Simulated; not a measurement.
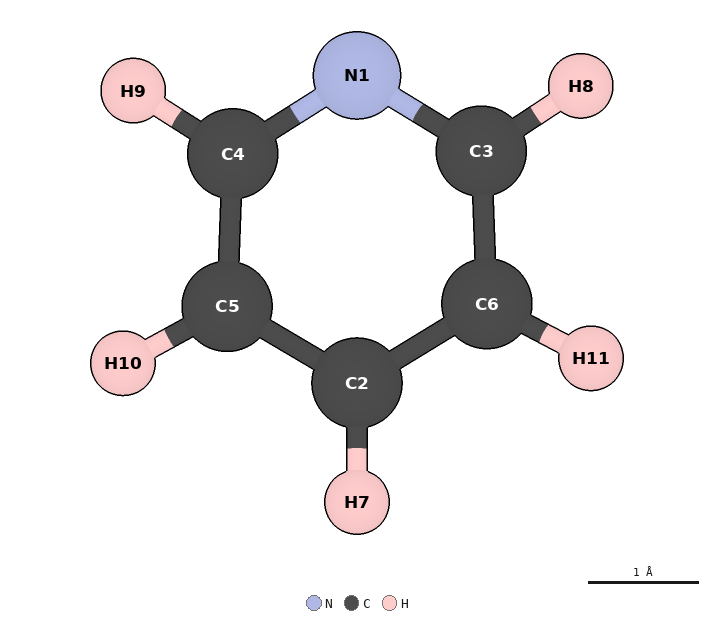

Figure made from data computed with an electronic-structure code.

Orthographic view with a scale bar. The species is neutral and a spin triplet. Geometry: a fixed input geometry, not necessarily a minimum.

Reconstruct the coordinates (Å) as seen: x to the right, y up, z towards the viewer, origin at the mean of the atomic positions.

```xyz
11
C5H5N
N    0.00   1.61  -0.12
C    0.00  -1.19   0.09
C    1.13   0.92   0.10
C   -1.13   0.90  -0.23
C   -1.18  -0.49  -0.14
C    1.18  -0.47   0.21
H    0.00  -2.28   0.16
H    2.04   1.52   0.19
H   -2.04   1.47  -0.40
H   -2.13  -1.01  -0.24
H    2.13  -0.97   0.38
```

The spin state was imposed, and no run here compares it with a lower spin, which may lie lower.
